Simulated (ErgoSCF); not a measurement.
# A workflow on AlH3 (SMILES [H][Al]([H])[H])

Aim: the response to a field (PBE/def2-SVP), then the response to a field (PBE/def2-SVPD), then the polarisability (PBE/def2-TZVP), then the polarisability (PBE/def2-TZVPD), then the response to a field (PBE/def2-TZVPPD) of AlH3. 

Program for the calculation: ErgoSCF 3.8.

3 further runs of the same task are left out: 3 set aside as unsound or not needed.

### Step 1. The structure to begin with

The species is AlH3 (4 atoms), meant as a singlet with charge 0. SMILES: `[H][Al]([H])[H]`. Geometry: a GFN2-xTB relaxation, a rough one for these elements and not checked as a minimum.

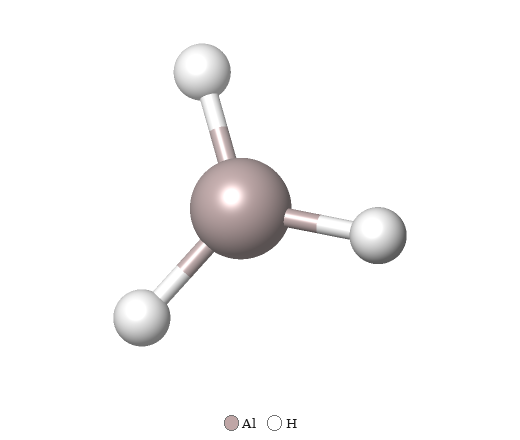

Viewed from a chosen angle; aluminium light grey, hydrogen white.

### Step 2. The polarisability at PBE/def2-SVP (run 1)

job.ego

```
# AlH3, PBE
set_nthreads("env")
scf.convergence_threshold = 1e-06
scf.max_number_of_iterations = 70
charge = 0
tmpdir = "."
spin_polarization = 0
lr.convergence_threshold = 0.0001
basis = "def2-SVP"
scf.use_diagonalization = 1
scf.output_mulliken_pop = 1
lr.max_iterations = 30
molecule_inline
Al -0.00001890 -0.00003779 0.00003779
H  2.93408327 -0.05767444 0.02760890
H  -1.41693555 2.56972517 -0.03613156
H  -1.51712882 -2.51201294 0.00846597
EOF
get_polarisability "PBE" all 0.0
```

The basis set def2-SVP is read from a file made from the Basis Set Exchange's data (not shown).

On the command line:

```bash
$ ergo job.ego
```

What it wrote:

```text
[...]
INDF Weighted mixed functional:
[...]
INSC Energy   1 =        -97.95143097431
[...]
INDE E_LUMO =         -0.09142237705
[...]
INSC Energy  10 =       -243.96020075922  ( diff     -0.000000000033538 )
[...]
RESC CONVERGED after  10 iterations.
RESC FINAL ENERGY:       -243.96020075922
[...]
INSC SCF: dipole_moment_x [atomic units] =      -0.00002835
INSC SCF: dipole_moment_y [atomic units] =      -0.00005829
INSC SCF: dipole_moment_z [atomic units] =       0.00005453
[...]
```

Standard output:

```text
Inline main molecule with 4 atoms.
Step  1: ssize:   2 |r|=      1.70854 shift=  0.000000
Step  2: ssize:   4 |r|=     0.267882 shift=  0.000000
Step  3: ssize:   6 |r|=    0.0228967 shift=  0.000000
Step  4: ssize:   8 |r|=   0.00211582 shift=  0.000000
Step  5: ssize:  10 |r|=  0.000138666 shift=  0.000000
Response << X | X >> at freq     0.000000000:    -30.46077064
Response << Y | X >> at freq     0.000000000: -0.000492442849
Response << Z | X >> at freq     0.000000000:   -0.1144184198
Step  1: ssize:   2 |r|=      1.70843 shift=  0.000000
Step  2: ssize:   4 |r|=     0.267866 shift=  0.000000
Step  3: ssize:   6 |r|=    0.0228982 shift=  0.000000
Step  4: ssize:   8 |r|=    0.0021144 shift=  0.000000
Step  5: ssize:  10 |r|=  0.000134802 shift=  0.000000
Response << X | Y >> at freq     0.000000000: -0.0004924505165
Response << Y | Y >> at freq     0.000000000:    -30.45938547
Response << Z | Y >> at freq     0.000000000:    0.1109179832
Step  1: ssize:   2 |r|=     0.788077 shift=  0.000000
Step  2: ssize:   4 |r|=    0.0138247 shift=  0.000000
Step  3: ssize:   6 |r|=   0.00405771 shift=  0.000000
Step  4: ssize:   8 |r|=  0.000222935 shift=  0.000000
Response << X | Z >> at freq     0.000000000:   -0.1144184937
Response << Y | Z >> at freq     0.000000000:    0.1109181833
Response << Z | Z >> at freq     0.000000000:    -18.07913423
```

Wall time 3.3 s (1 thread of Arm Neoverse V1, shared host); peak memory 0.26 GiB.

### Step 3. The response to a field at PBE/def2-SVPD (run 2)

job.ego: that of step 2 with these lines changed.

```diff
@@ -8,3 +8,3 @@
 lr.convergence_threshold = 0.0001
-basis = "def2-SVP"
+basis = "def2-SVPD"
 scf.use_diagonalization = 1
```

The basis set def2-SVPD is read from a file made from the Basis Set Exchange's data (not shown).

On the command line:

```bash
$ ergo job.ego
```

What it wrote:

```text
[...]
INDF Weighted mixed functional:
[...]
INSC Energy   1 =        -78.14692424342
[...]
INDE E_LUMO =         -0.09189319465
[...]
INSC Energy  10 =       -243.96248829534  ( diff     -0.000000000016485 )
[...]
RESC CONVERGED after  10 iterations.
RESC FINAL ENERGY:       -243.96248829534
[...]
INSC SCF: dipole_moment_x [atomic units] =      -0.00004084
INSC SCF: dipole_moment_y [atomic units] =      -0.00005897
INSC SCF: dipole_moment_z [atomic units] =       0.00005064
[...]
```

On the terminal:

```text
Inline main molecule with 4 atoms.
Step  1: ssize:   2 |r|=      1.77512 shift=  0.000000
Step  2: ssize:   4 |r|=     0.323335 shift=  0.000000
Step  3: ssize:   6 |r|=     0.031912 shift=  0.000000
Step  4: ssize:   8 |r|=   0.00296556 shift=  0.000000
Step  5: ssize:  10 |r|=  0.000190227 shift=  0.000000
Response << X | X >> at freq     0.000000000:    -34.78343154
Response << Y | X >> at freq     0.000000000: -0.0001065852491
Response << Z | X >> at freq     0.000000000:  -0.05975581426
Step  1: ssize:   2 |r|=      1.77501 shift=  0.000000
Step  2: ssize:   4 |r|=     0.323303 shift=  0.000000
Step  3: ssize:   6 |r|=    0.0319135 shift=  0.000000
Step  4: ssize:   8 |r|=   0.00296415 shift=  0.000000
Step  5: ssize:  10 |r|=  0.000185167 shift=  0.000000
Response << X | Y >> at freq     0.000000000: -0.0001065936015
Response << Y | Y >> at freq     0.000000000:    -34.78161216
Response << Z | Y >> at freq     0.000000000:   0.05792813492
Step  1: ssize:   2 |r|=      1.40306 shift=  0.000000
Step  2: ssize:   4 |r|=    0.0370395 shift=  0.000000
Step  3: ssize:   6 |r|=    0.0037324 shift=  0.000000
Step  4: ssize:   8 |r|=  0.000410452 shift=  0.000000
Response << X | Z >> at freq     0.000000000:  -0.05983207235
Response << Y | Z >> at freq     0.000000000:   0.05800297828
Response << Z | Z >> at freq     0.000000000:    -28.31505759
```

It took 5.7 s on 1 thread of Arm Neoverse V1, shared host; peak memory 0.26 GiB.

### Step 4. The response to a field at PBE/def2-TZVP (run 3)

job.ego: that of step 3 with these lines changed.

```diff
@@ -8,3 +8,3 @@
 lr.convergence_threshold = 0.0001
-basis = "def2-SVPD"
+basis = "def2-TZVP"
 scf.use_diagonalization = 1
```

The basis set def2-TZVP is read from a file made from the Basis Set Exchange's data (not shown).

On the command line:

```bash
$ ergo job.ego
```

What it wrote:

```text
[...]
INDF Weighted mixed functional:
[...]
INSC Energy   1 =        -87.75063888895
[...]
INDE E_LUMO =         -0.09178869555
[...]
INSC Energy  10 =       -244.04914910951  ( diff     -0.000000000042917 )
[...]
RESC CONVERGED after  10 iterations.
RESC FINAL ENERGY:       -244.04914910951
[...]
INSC SCF: dipole_moment_x [atomic units] =      -0.00003518
INSC SCF: dipole_moment_y [atomic units] =      -0.00005488
INSC SCF: dipole_moment_z [atomic units] =       0.00005222
[...]
```

Standard output:

```text
Inline main molecule with 4 atoms.
Step  1: ssize:   2 |r|=      1.78711 shift=  0.000000
Step  2: ssize:   4 |r|=     0.328647 shift=  0.000000
Step  3: ssize:   6 |r|=    0.0359212 shift=  0.000000
Step  4: ssize:   8 |r|=   0.00450208 shift=  0.000000
Step  5: ssize:  10 |r|=  0.000218645 shift=  0.000000
Response << X | X >> at freq     0.000000000:    -32.14776507
Response << Y | X >> at freq     0.000000000: 6.566164097e-05
Response << Z | X >> at freq     0.000000000:  -0.06198287998
Step  1: ssize:   2 |r|=        1.787 shift=  0.000000
Step  2: ssize:   4 |r|=     0.328635 shift=  0.000000
Step  3: ssize:   6 |r|=    0.0359235 shift=  0.000000
Step  4: ssize:   8 |r|=   0.00450147 shift=  0.000000
Step  5: ssize:  10 |r|=  0.000214902 shift=  0.000000
Response << X | Y >> at freq     0.000000000: 6.564299099e-05
Response << Y | Y >> at freq     0.000000000:    -32.14663097
Response << Z | Y >> at freq     0.000000000:   0.06008409695
Step  1: ssize:   2 |r|=      1.57279 shift=  0.000000
Step  2: ssize:   4 |r|=    0.0977004 shift=  0.000000
Step  3: ssize:   6 |r|=   0.00376778 shift=  0.000000
Step  4: ssize:   8 |r|=  0.000973905 shift=  0.000000
Response << X | Z >> at freq     0.000000000:  -0.06209890153
Response << Y | Z >> at freq     0.000000000:   0.06019857915
Response << Z | Z >> at freq     0.000000000:    -25.43648081
```

Run time: 9.6 s. Hardware: 1 thread of Arm Neoverse V1, shared host; peak memory 0.26 GiB.

Run 4 isn't shown in full; the table further down has it.

### Step 5. The response to a field at PBE/def2-TZVPPD (run 5)

job.ego: that of step 4 with these lines changed.

```diff
@@ -8,3 +8,3 @@
 lr.convergence_threshold = 0.0001
-basis = "def2-TZVP"
+basis = "def2-TZVPPD"
 scf.use_diagonalization = 1
```

The basis set def2-TZVPPD is read from a file made from the Basis Set Exchange's data (not shown).

On the command line:

```bash
$ ergo job.ego
```

What it wrote:

```text
[...]
INDF Weighted mixed functional:
[...]
INSC Energy   1 =        -55.90144703496
[...]
INDE E_LUMO =         -0.09219361989
[...]
INSC Energy   9 =       -244.04989556198  ( diff     -0.000000000016314 )
[...]
RESC CONVERGED after   9 iterations.
RESC FINAL ENERGY:       -244.04989556198
[...]
INSC SCF: dipole_moment_x [atomic units] =      -0.00003508
INSC SCF: dipole_moment_y [atomic units] =      -0.00005290
INSC SCF: dipole_moment_z [atomic units] =       0.00005238
[...]
```

The script printed:

```text
Inline main molecule with 4 atoms.
Step  1: ssize:   2 |r|=      1.90506 shift=  0.000000
Step  2: ssize:   4 |r|=     0.414273 shift=  0.000000
Step  3: ssize:   6 |r|=    0.0359608 shift=  0.000000
Step  4: ssize:   8 |r|=    0.0080147 shift=  0.000000
Step  5: ssize:  10 |r|=  0.000607306 shift=  0.000000
Response << X | X >> at freq     0.000000000:    -35.51358672
Response << Y | X >> at freq     0.000000000: -6.379199956e-05
Response << Z | X >> at freq     0.000000000:   -0.0661561404
Step  1: ssize:   2 |r|=      1.90495 shift=  0.000000
Step  2: ssize:   4 |r|=     0.414262 shift=  0.000000
Step  3: ssize:   6 |r|=    0.0359618 shift=  0.000000
Step  4: ssize:   8 |r|=   0.00801439 shift=  0.000000
Step  5: ssize:  10 |r|=  0.000606803 shift=  0.000000
Response << X | Y >> at freq     0.000000000: -6.382581337e-05
Response << Y | Y >> at freq     0.000000000:    -35.51193202
Response << Z | Y >> at freq     0.000000000:   0.06412393597
Step  1: ssize:   2 |r|=      2.14509 shift=  0.000000
Step  2: ssize:   4 |r|=     0.260788 shift=  0.000000
Step  3: ssize:   6 |r|=   0.00960084 shift=  0.000000
Step  4: ssize:   8 |r|=    0.0014478 shift=  0.000000
Step  5: ssize:  10 |r|=  0.000197367 shift=  0.000000
Response << X | Z >> at freq     0.000000000:  -0.06631147468
Response << Y | Z >> at freq     0.000000000:   0.06427755211
Response << Z | Z >> at freq     0.000000000:    -28.33672718
```

It took 39 s on 1 thread of Arm Neoverse V1, shared host; peak memory 0.26 GiB.

### Step 6. All runs side by side

| run | level | energy (Eh) | dipole moment (D) | mean polarisability (bohr³) | wall time |
| --- | --- | --- | --- | --- | --- |
| 1 | PBE/def2-SVP | -243.960201 | 0.00 | 26.3 | 3.3 s |
| 2 | PBE/def2-SVPD | -243.962488 | 0.00 | 32.6 | 5.7 s |
| 3 | PBE/def2-TZVP | -244.049149 | 0.00 | 29.9 | 9.6 s |
| 4 | PBE/def2-TZVPD | -244.049352 | 0.00 | 33.0 | 16 s |
| 5 | PBE/def2-TZVPPD | -244.049896 | 0.00 | 33.1 | 39 s |

Convergence of the total energy of singlet AlH3 with the basis set, against the last point:

| basis set | from the last (mEh) | wall time |
| --- | --- | --- |
| def2-SVP | +89.695 | 3.3 s |
| def2-SVPD | +87.407 | 5.7 s |
| def2-TZVP | +0.746 | 9.6 s |
| def2-TZVPD | +0.543 | 16 s |
| def2-TZVPPD | +0.000 | 39 s |

Convergence of the mean static polarisability of singlet AlH3 with the basis set, against the last point:

| basis set | from the last (bohr³) | wall time |
| --- | --- | --- |
| def2-SVP | -6.788 | 3.3 s |
| def2-SVPD | -0.494 | 5.7 s |
| def2-TZVP | -3.210 | 9.6 s |
| def2-TZVPD | -0.085 | 16 s |
| def2-TZVPPD | +0.000 | 39 s |

### Step 7. Results

| quantity | value |
| --- | --- |
| run 5, PBE/def2-TZVPPD: total energy | -244.04990 Eh |
| run 5, PBE/def2-TZVPPD: dipole moment | 0.00 D |
| run 5, PBE/def2-TZVPPD: mean static polarisability | 33.1 bohr³ |

In words: For the total energy of singlet AlH3 to stay within 10 mEh of the last point, def2-TZVP is the first point of the series from which all later ones do (9.6 s against 39 s). For the total energy of singlet AlH3 to stay within 2 mEh of the last point, def2-TZVP is the first point of the series from which all later ones do (9.6 s against 39 s). For the mean static polarisability of singlet AlH3 to stay within 1 bohr³ of the last point, def2-TZVPD is the first point of the series from which all later ones do (16 s against 39 s). For the mean static polarisability of singlet AlH3 to stay within 0.1 bohr³ of the last point, def2-TZVPD is the first point of the series from which all later ones do (16 s against 39 s). Over the runs the total energy spans 2.441 eV. All runs together took 73 s, the longest 39 s.
